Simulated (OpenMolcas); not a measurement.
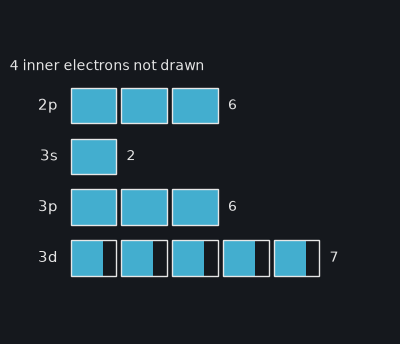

*The outer shells of the leading configuration of the lowest level: a box for each of the 2l + 1 orbitals, shaded by the share of the shell that is filled, with the electron count at the right.*

Multiconfigurational calculation for Co²⁺ complex

System: Co²⁺ with 6 ligands (O; octahedron, 2.106 Å), embedded in MgO by model potentials and point charges, whose field is part of the energies.
Method: state-averaged SS-CASPT2, IPEA shift 0.25, imaginary shift 0.2 hartree, closed shells 3s 3p of the metal and the valence shells of the ligands correlated, active space 7 electrons in the shell 3d, basis ANO-RCC-VTZP on the metal and ANO-RCC-VDZP on the ligands, DKH2 scalar Hamiltonian, spin-orbit coupling by RASSI with atomic mean-field integrals (OpenMolcas).

## The input
```
&GATEWAY
Basis set
Co.ANO-RCC-VTZP.
Co1 0.0 0.0 0.0 Angstrom
End of basis
Basis set
O.ANO-RCC-VDZP.
L1 2.106000 0.000000 0.000000 Angstrom
L2 0.000000 2.106000 0.000000 Angstrom
L3 0.000000 0.000000 2.106000 Angstrom
End of basis
Basis set
Mg.EMB-AIMP.Pascual.0s.0s.ECP.MgO.
PseudoCharge
* 43 symmetry-unique lattice sites within 7.6 angstrom
End of basis
Basis set
O.EMB-AIMP.Pascual.0s.0s.ECP.MgO.
PseudoCharge
* 55 symmetry-unique lattice sites within 7.6 angstrom
End of basis
Symmetry
XYZ
AngMom=0.0 0.0 0.0
AMFI
RICD
XField
997 Angstrom 0
* Evjen-weighted lattice charges
&SEWARD
&RASSCF
FileOrb=start.orb
Symmetry=1
Spin=4
nActEl=7 0 0
Inactive=18 21
Ras2=5 0
CIRoot=10 10 1
SDav=10
CIMx=300
Iter=150 100
PrWF=0.3
OrbListing=Nothing
MaxOrb=0
LevShft=1.0
>>> COPY $Project.JobIph JOB001
&RASSCF
FileOrb=start.orb
Symmetry=1
Spin=2
nActEl=7 0 0
Inactive=18 21
Ras2=5 0
CIRoot=40 40 1
SDav=40
CIMx=300
Iter=150 100
PrWF=0.3
OrbListing=Nothing
MaxOrb=0
LevShft=1.0
>>> COPY $Project.JobIph JOB002
&RASSI
NrOfJobIphs=2 10 40
1 2 3 4 5 6 7 8 9 10
1 2 3 4 5 6 7 8 9 10 11 12 13 14 15 16 17 18 19 20 21 22 23 24 25 26 27
28 29 30 31 32 33 34 35 36 37 38 39 40
IphNames
JOB001
JOB002
EJob
SpinOrbit
DIPRint=1.0
SOCoupling=1000.0
Subsets=2
Property=9
'ANGMOM' 1 'ANGMOM' 2 'ANGMOM' 3 'MLTPL  1' 1 'MLTPL  1' 2 'MLTPL  1' 3
'AMFI' 1 'AMFI' 2 'AMFI' 3
SOProperty=3
'ANGMOM' 1 'ANGMOM' 2 'ANGMOM' 3
>>> COPY JOB001 $Project.JobIph
&CASPT2
Multistate=10 1 2 3 4 5 6 7 8 9 10
NoMult
Frozen=5 6
IPEA=0.25
Imaginary=0.2
MaxIter=60
WThr=0.0 0.3 0.05
PrWF=0.5
NoMix
>>> COPY JOB002 $Project.JobIph
&CASPT2
Multistate=40 1 2 3 4 5 6 7 8 9 10 11 12 13 14 15 16 17 18 19 20 21 22
23 24 25 26 27 28 29 30 31 32 33 34 35 36 37 38 39 40
NoMult
Frozen=5 6
IPEA=0.25
Imaginary=0.2
MaxIter=60
WThr=0.0 0.3 0.05
PrWF=0.5
NoMix
```

The file start.orb holds starting orbitals from an earlier step. A driver script formed the levels outside the program, from RASSI's spin-orbit matrix and the CASPT2 energies (for multi-state variants, the effective Hamiltonian), averaged over the components of each term or state. The log and the time are those of the CASPT2 step.

Hardware: 1 thread of Arm Neoverse V2, 24 GiB of memory available, shared host.

Launched with:
```bash
OMP_NUM_THREADS=1 MOLCAS_MEM=2457 MOLCAS_PROJECT=a pymolcas a.inp > a.log  # once for each step of the input, in one work folder
```

## The program's output (extracts)
```
--- CASPT2 ---
Orbital specifications:
      -----------------------

      Symmetry species                           1   2
                                                ag  au
      Frozen orbitals                            5   6
      Inactive orbitals                         13  15
      Active orbitals                            5   0
      Secondary orbitals                        49  50
      Deleted orbitals                           0   0
      Number of basis functions                 72  71
Type of calculation                        SS-CASPT2
      Fock operator                              state-specific
      IPEA shift                                 0.25
      Real shift                                 0.00
      Imaginary shift                            0.20
      The input orbitals will be transformed to quasi-canonical
Reference energy:       -1851.1888524304
      E2 (Non-variational):      -1.7662969727
      Shift correction:          -0.0046243740
      E2 (Variational):          -1.7709213467
      Total energy:           -1852.9597737771
      Residual norm:              0.0000005412
      Reference weight:           0.71190
      Contributions to the CASPT2 correlation energy
      Active & Virtual Only:         -0.1925544159
      One Inactive Excited:          -0.2957768760
      Two Inactive Excited:          -1.2779656808
Reference energy:       -1851.1888524303
      E2 (Non-variational):      -1.7662931413
      Shift correction:          -0.0046243655
      E2 (Variational):          -1.7709175068
      Total energy:           -1852.9597699371
      Residual norm:              0.0000005883
      Reference weight:           0.71191
      Contributions to the CASPT2 correlation energy
      Active & Virtual Only:         -0.1925416497
      One Inactive Excited:          -0.2957771814
      Two Inactive Excited:          -1.2779743102
::    CASPT2 Root  1     Total energy:  -1852.95977378
::    CASPT2 Root  2     Total energy:  -1852.95976994
::    CASPT2 Root  3     Total energy:  -1852.95976499
::    CASPT2 Root  4     Total energy:  -1852.91087926
::    CASPT2 Root  5     Total energy:  -1852.91088968
::    CASPT2 Root  6     Total energy:  -1852.91087777
::    CASPT2 Root  7     Total energy:  -1852.85790892
::    CASPT2 Root  8     Total energy:  -1852.85523849
::    CASPT2 Root  9     Total energy:  -1852.85523080
::    CASPT2 Root 10     Total energy:  -1852.85526692
--- CASPT2 ---
Orbital specifications:
      -----------------------

      Symmetry species                           1   2
                                                ag  au
      Frozen orbitals                            5   6
      Inactive orbitals                         13  15
      Active orbitals                            5   0
      Secondary orbitals                        49  50
      Deleted orbitals                           0   0
      Number of basis functions                 72  71
Type of calculation                        SS-CASPT2
      Fock operator                              state-specific
      IPEA shift                                 0.25
      Real shift                                 0.00
      Imaginary shift                            0.20
      The input orbitals will be transformed to quasi-canonical
Reference energy:       -1851.1316820606
      E2 (Non-variational):      -1.7878048275
      Shift correction:          -0.0047326063
      E2 (Variational):          -1.7925374338
      Total energy:           -1852.9242194944
      Residual norm:              0.0000005652
      Reference weight:           0.70893
      Contributions to the CASPT2 correlation energy
      Active & Virtual Only:         -0.1963629914
      One Inactive Excited:          -0.3040823762
      Two Inactive Excited:          -1.2873594598
Reference energy:       -1851.1316820601
      E2 (Non-variational):      -1.7877995699
      Shift correction:          -0.0047324860
      E2 (Variational):          -1.7925320559
      Total energy:           -1852.9242141159
      Residual norm:              0.0000005639
      Reference weight:           0.70893
      Contributions to the CASPT2 correlation energy
      Active & Virtual Only:         -0.1963626554
      One Inactive Excited:          -0.3040777516
      Two Inactive Excited:          -1.2873591629
::    CASPT2 Root  1     Total energy:  -1852.92421949
::    CASPT2 Root  2     Total energy:  -1852.92421412
::    CASPT2 Root  3     Total energy:  -1852.88893041
::    CASPT2 Root  4     Total energy:  -1852.88896854
::    CASPT2 Root  5     Total energy:  -1852.88896833
::    CASPT2 Root  6     Total energy:  -1852.88494413
::    CASPT2 Root  7     Total energy:  -1852.88494667
::    CASPT2 Root  8     Total energy:  -1852.88493093
::    CASPT2 Root  9     Total energy:  -1852.87196864
::    CASPT2 Root 10     Total energy:  -1852.87210976
::    CASPT2 Root 11     Total energy:  -1852.87210973
::    CASPT2 Root 12     Total energy:  -1852.85208424
::    CASPT2 Root 13     Total energy:  -1852.84108745
::    CASPT2 Root 14     Total energy:  -1852.84106949
::    CASPT2 Root 15     Total energy:  -1852.84110415
::    CASPT2 Root 16     Total energy:  -1852.82890201
::    CASPT2 Root 17     Total energy:  -1852.82881763
::    CASPT2 Root 18     Total energy:  -1852.82889481
::    CASPT2 Root 19     Total energy:  -1852.82464913
::    CASPT2 Root 20     Total energy:  -1852.82406966
::    CASPT2 Root 21     Total energy:  -1852.80689610
::    CASPT2 Root 22     Total energy:  -1852.80690163
::    CASPT2 Root 23     Total energy:  -1852.80691011
::    CASPT2 Root 24     Total energy:  -1852.79452109
::    CASPT2 Root 25     Total energy:  -1852.79452225
::    CASPT2 Root 26     Total energy:  -1852.79453117
::    CASPT2 Root 27     Total energy:  -1852.78675107
::    CASPT2 Root 28     Total energy:  -1852.78647603
::    CASPT2 Root 29     Total energy:  -1852.78534348
::    CASPT2 Root 30     Total energy:  -1852.78536018
```

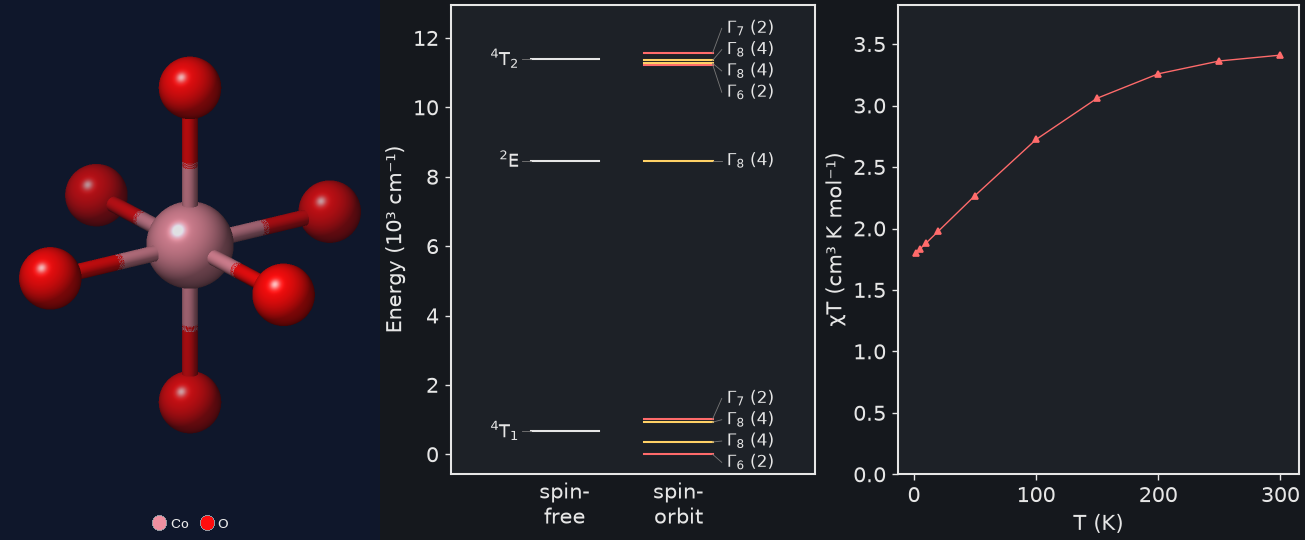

*Co²⁺ (3d⁷) as a dopant in MgO, a cluster with its 6 nearest O²⁻ at 2.106 Å (octahedron) embedded in model potentials and point charges; the geometry was set, not optimised, and its levels and susceptibility. Labels give the representation in O, Td, D4 or D3 as the site allows (double group for half-integer spin) where it could be assigned and, in brackets, the degeneracy; spin-free states, where drawn, share the zero of the spin-orbit levels. Powder susceptibility by Van Vleck's formula.*

The ground level is Γ₆, a Kramers doublet, 100 % from states of spin multiplicity 4. Its principal g values are 4.36, 4.36 and 4.36, isotropic. The next level lies at 357 cm⁻¹ (Γ₈). The lowest spin-free state is ⁴T₁, from the free-ion F term; of the same spin there follows at 10,700 cm⁻¹ (⁴T₂) above it. χT is 1.80 cm³ K mol⁻¹ at 2 K and 3.41 at 300 K, an effective moment of 5.22 μB.

## Summary

| quantity | value |
| --- | --- |
| outcome | converged |
| energy of the lowest spin-free term | −1852.95977 hartree |
| energy of the lowest spin-orbit level | −1852.96279 hartree |
| CASPT2 correlation energy | −1.7709 hartree |
| largest spread among components of a term | 127.2 cm⁻¹ |
| lowest reference weight | 0.702 |
| wall time | 2.6 min |
| peak memory | 0.2 GiB |

## Remarks

The components of ²E, which symmetry makes degenerate, are split by 127 cm⁻¹ in CASPT2, and those of 1 more by over 50 cm⁻¹. This is an artefact; the levels of such states rest on averages and are uncertain by about as much. Limits: small active space favours high spin, ground spin may be wrong; with a single d shell and no ligand orbitals active, the ligand field and the g values of a late 3d ion can be well off; the geometry is set by hand, with no relaxation.
